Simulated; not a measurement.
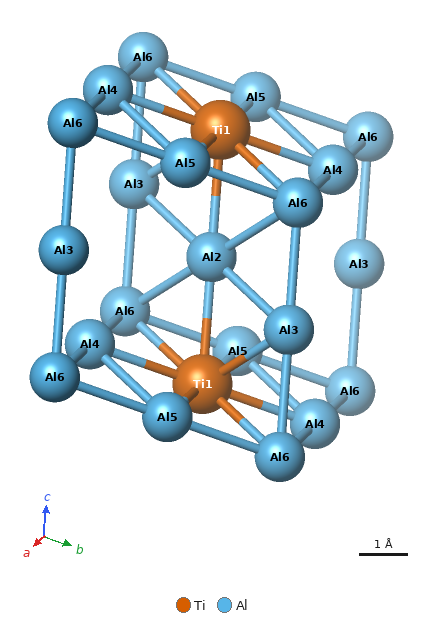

Fig. 1: The input geometry of run A (ball-and-stick view of the cell of the calculation, seen slightly off an axis; atoms are numbered from 1 in the order of the input). Near neighbours in the crystal (not all of them lie inside the picture): Ti has 10 Al at 2.70 to 2.74 Å; Al has 4 Al at 2.70 to 2.74 Å and 2 Ti at 2.70 Å; Al has 8 Al at 2.70 Å and 2 Ti at 2.74 Å.

# Two runs on TiAl5

System: TiAl5 (6 atoms in the cell).
Method of run A: DFT, PBE, plane waves, PAW, no spin polarisation.

The structure was made by a generator, so it may or may not be a known phase. Text and figures count atoms from 1; the logs count them from 0 in places.

## The input, run A
```yaml
crystal:
  lattice:
    - [-3.2942710655, 3.2942710655, 2.7404088811]
    - [3.2942710655, -3.2942710655, 2.7404088811]
    - [3.2942710655, 3.2942710655, -2.7404088811]
  atoms:
    - { symbol: Ti, position: [0.5, 0.5, 0.0] }
    - { symbol: Al, position: [0.5, 0.5, 0.5] }
    - { symbol: Al, position: [0.0, 0.0, 0.5] }
    - { symbol: Al, position: [0.5, 0.0, 0.0] }
    - { symbol: Al, position: [0.0, 0.5, 0.0] }
    - { symbol: Al, position: [0.0, 0.0, 0.0] }
basis:
  ecutwfc: "450 eV"
kpoints:
  mp_grid: { grid: [10, 10, 10] }
hamiltonian:
  xc: pbe
scf:
  occupations: { method: gaussian, width: 0.1 }
output:
  forces: true
  eigenvalues: true
  stress: true
```

Command:
```bash
dft run input.yaml --threads 1 --pin off --max-ram 2560MiB --backend cpu --events-out ev --progress --plain --runs-dir out
```

Hardware: 1 thread of Arm Neoverse V1, 24 GiB of memory available, shared host.

## Output, shortened to warnings, some set-up lines, iterations and results (run A)
```
Basis set: ecut = 450 eV, 2581 PW (Γ), exchange–correlation on 80×80×80 points (8 copies of the dense FFT grid, shifted against one another)
Symmetry: 16 space group operations
k-points: 102 of 1000
Initial density: superposition of atomic densities (neutral atoms: chi_scale 0, normalization atom), corrected by the library's trained network
[...]
SCF iter   1: F=—  HF=-5187.763588 eV  |F-HF|=—  |Δ(HF+E_count)|=         —  Δρ=4.26e-3  dr2=2.10e-2  ethr=1.77e-3  ⟨swp⟩=6.5  Hψ=11732  notcnv=0
SCF iter   2: F=—  HF=-5187.759138 eV  |F-HF|=—  |Δ(HF+E_count)|=   4.45e-3  Δρ=2.14e-3  dr2=6.64e-3  ethr=7.79e-5  ⟨swp⟩=1.0  Hψ=2857  notcnv=0
SCF iter   3: F=—  HF=-5187.757839 eV  |F-HF|=—  |Δ(HF+E_count)|=   1.30e-3  Δρ=3.46e-4  dr2=2.22e-4  ethr=2.46e-5  ⟨swp⟩=2.8  Hψ=3224  notcnv=0
SCF iter   4: F=—  HF=-5187.757837 eV  |F-HF|=—  |Δ(HF+E_count)|=   1.84e-6  Δρ=1.27e-4  dr2=2.56e-5  ethr=8.23e-7  ⟨swp⟩=2.6  Hψ=2948  notcnv=0
SCF iter   5: F=—  HF=-5187.757869 eV  |F-HF|=—  |Δ(HF+E_count)|=   3.17e-5  Δρ=2.72e-5  dr2=1.15e-6  ethr=9.48e-8  ⟨swp⟩=2.9  Hψ=3091  notcnv=0
SCF iter   6: F=—  HF=-5187.757870 eV  |F-HF|=—  |Δ(HF+E_count)|=   7.25e-7  Δρ=6.50e-6  dr2=1.26e-7  ethr=3.70e-10  ⟨swp⟩=9.4  Hψ=9829  notcnv=0
SCF iter   7: F=-5187.757870 eV  HF=-5187.757870 eV  |F-HF|=1.25e-8  |Δ(HF+E_count)|=   2.90e-8  Δρ=2.76e-6  dr2=2.39e-8  ethr=3.70e-10  ⟨swp⟩=4.0  Hψ=6210  notcnv=0
SCF 1 converged in 7 iterations: F = -5187.757870 eV  dr2 = 2.39e-8
SCF converged after 7 iterations
Free energy (F): -5187.757870 eV
Harris-Foulkes:  -5187.757870 eV  (|F-HF|=1.25e-8)
Internal energy: -5187.750066 eV  (E = F + TS)
E sigma→0 (E₀):  -5187.753968 eV
Entropy (-TS):   -0.007804 eV (-1.301 meV/atom)
Fermi energy:    6.489401 eV
--- Per-component energies (eV) ---
  E_band       = -196.055825
  E_kinetic    = 383.429340
  E_local      = -1541.975327  (includes V_loc(G=0)·N_el)
  E_nonlocal   = 61.778880
  E_hartree    = 677.609460
  E_xc         = -294.024584
  E_vxc        = -263.865555  (∫ρ·V_xc dr)
  E_paw        = -3385.479072  (= ΣΔE_a)
  E_vpaw       = -190.635811  (= ΣTr[D̂ρ^β])
  E_aug_tail   = 0.000106  (compensation charges beyond the density's cutoff)
  E_ewald      = -1089.088868
  E_smearing   = -0.007804  (= −TS)
  E_closure    = 0.000000  (closes the sum)
  Σ components = -5187.757870   (vs F -5187.757870, Δ=0.00e0)
--- Forces (eV/Å), atoms counted from 1 ---
  atom   1  Ti     0.00000000    -0.00000000    -0.00000000
  atom   2  Al    -0.00000000     0.00000000     0.00000000
  atom   3  Al     0.00000000     0.00000000    -0.00000000
  atom   4  Al    -0.00000000     0.00000000    -0.00000000
  atom   5  Al     0.00000000     0.00000000     0.00000000
  atom   6  Al    -0.00000000     0.00000000    -0.00000000
  max |Σ_I F_I| component: 1.33e-29 eV/Å
--- Stress (GPa, compression-positive) ---
        0.006353       0.000000      -0.000000
        0.000000       0.006353       0.000000
        0.000000       0.000000      -0.022138
  P = ⅓ Tr σ = -0.0031 GPa (-0.031 kbar)
```

Run B used a changed input.

## The two runs side by side

| quantity | run A | run B |
| --- | --- | --- |
| outcome | converged | converged |
| free energy per atom (eV) | −864.6263 | −864.6260 |
| energy per atom, smearing taken to zero (eV) | −864.6257 | −864.6253 |
| gap on the mesh (eV) | 0.00 | 0.00 |
| pressure (GPa) | 0.00 | 0.00 |
| largest force (eV/Å) | 0.000 | 0.000 |
| SCF iterations | 7 | 7 |
| irreducible k-points | 102 | 504 |
| plane waves at Γ | 2581 | 2297 |
| wall time (shared host) | 17 s | 2 min |

What was changed in the input?

The change (lines with − go, lines with + come):
```diff
+  symmetry: { detect: false }
-  ecutwfc: "450 eV"
+  ecutwfc: 420
```

The free energy of run B is 0.35 meV per atom higher, which measures how much it depends on this numerical setting. More plane waves can only lower the energy of a fixed Hamiltonian, so the higher cutoff gives the lower value. The number of SCF iterations is the same. The irreducible k-points go from 102 to 504. The plane waves at Γ go from 2581 to 2297. On the same kind of shared host run B took about 6.7 times as long.

## Output, shortened to warnings, some set-up lines, iterations and results (run B)
```
Basis set: ecut = 420 eV, 2297 PW (Γ), exchange–correlation on 80×80×80 points (8 copies of the dense FFT grid, shifted against one another)
Symmetry: 1 space group operations
k-points: 504 of 1000 (time reversal used)
Initial density: superposition of atomic densities (neutral atoms: chi_scale 0, normalization atom), corrected by the library's trained network
[...]
SCF iter   1: F=—  HF=-5187.761478 eV  |F-HF|=—  |Δ(HF+E_count)|=         —  Δρ=4.26e-3  dr2=2.10e-2  ethr=1.77e-3  ⟨swp⟩=6.4  Hψ=58332  notcnv=0
SCF iter   2: F=—  HF=-5187.757026 eV  |F-HF|=—  |Δ(HF+E_count)|=   4.45e-3  Δρ=2.14e-3  dr2=6.64e-3  ethr=7.79e-5  ⟨swp⟩=1.0  Hψ=14114  notcnv=0
SCF iter   3: F=—  HF=-5187.755726 eV  |F-HF|=—  |Δ(HF+E_count)|=   1.30e-3  Δρ=3.46e-4  dr2=2.22e-4  ethr=2.46e-5  ⟨swp⟩=2.9  Hψ=16130  notcnv=0
SCF iter   4: F=—  HF=-5187.755723 eV  |F-HF|=—  |Δ(HF+E_count)|=   2.44e-6  Δρ=1.26e-4  dr2=2.54e-5  ethr=8.24e-7  ⟨swp⟩=2.7  Hψ=14790  notcnv=0
SCF iter   5: F=—  HF=-5187.755754 eV  |F-HF|=—  |Δ(HF+E_count)|=   3.10e-5  Δρ=2.71e-5  dr2=1.15e-6  ethr=9.42e-8  ⟨swp⟩=2.9  Hψ=15301  notcnv=0
SCF iter   6: F=—  HF=-5187.755755 eV  |F-HF|=—  |Δ(HF+E_count)|=   7.24e-7  Δρ=6.43e-6  dr2=1.24e-7  ethr=3.70e-10  ⟨swp⟩=9.4  Hψ=48973  notcnv=0
SCF iter   7: F=-5187.755755 eV  HF=-5187.755755 eV  |F-HF|=1.19e-8  |Δ(HF+E_count)|=   2.87e-8  Δρ=2.71e-6  dr2=2.31e-8  ethr=3.70e-10  ⟨swp⟩=4.0  Hψ=30627  notcnv=0
SCF 1 converged in 7 iterations: F = -5187.755755 eV  dr2 = 2.31e-8
SCF converged after 7 iterations
Free energy (F): -5187.755755 eV
Harris-Foulkes:  -5187.755755 eV  (|F-HF|=1.19e-8)
Internal energy: -5187.747952 eV  (E = F + TS)
E sigma→0 (E₀):  -5187.751853 eV
Entropy (-TS):   -0.007803 eV (-1.301 meV/atom)
Fermi energy:    6.489473 eV
--- Per-component energies (eV) ---
  E_band       = -196.053118
  E_kinetic    = 383.421123
  E_local      = -1541.973656  (includes V_loc(G=0)·N_el)
  E_nonlocal   = 61.781476
  E_hartree    = 677.606683
  E_xc         = -294.022551
  E_vxc        = -263.864572  (∫ρ·V_xc dr)
  E_paw        = -3385.472272  (= ΣΔE_a)
  E_vpaw       = -190.624746  (= ΣTr[D̂ρ^β])
  E_aug_tail   = 0.000113  (compensation charges beyond the density's cutoff)
  E_ewald      = -1089.088868
  E_smearing   = -0.007803  (= −TS)
  E_closure    = -0.000000  (closes the sum)
  Σ components = -5187.755755   (vs F -5187.755755, Δ=0.00e0)
--- Forces (eV/Å), atoms counted from 1 ---
  atom   1  Ti    -0.00000000     0.00000001     0.00000001
  atom   2  Al    -0.00000000    -0.00000001     0.00000000
  atom   3  Al     0.00000001     0.00000001    -0.00000000
  atom   4  Al     0.00000000    -0.00000000    -0.00000000
  atom   5  Al    -0.00000001     0.00000001     0.00000000
  atom   6  Al     0.00000000    -0.00000000     0.00000001
  max |Σ_I F_I| component: 2.00e-8 eV/Å
--- Stress (GPa, compression-positive) ---
        0.004775      -0.000000       0.000001
       -0.000000       0.004775       0.000000
        0.000001       0.000000      -0.023439
  P = ⅓ Tr σ = -0.0046 GPa (-0.046 kbar)
```
